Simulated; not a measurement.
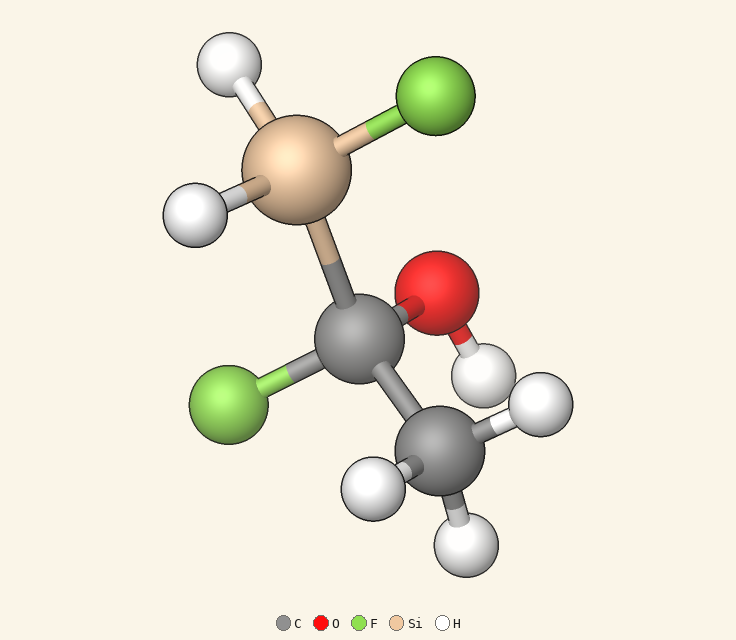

Simulated data, not a measurement (program: the program).

A ball-and-stick model of a molecule. Every bond is drawn as one stick, whatever its order.

Count the atoms of each element.

Answer. C2H6F2OSi, 12 atoms: 2 carbon, 6 hydrogen, 2 fluorine, 1 oxygen and 1 silicon.

Name functional groups in it.

Answer. Among them: alcohol, C–F bond, Si–H bond.

Cost: the PBE-D4/def2-TZVPP single point behind this (12 atoms in its input) took 2.6 s of wall time on 4 threads of Arm Neoverse V2. The host was shared, so the time is rough. The program was a development build.
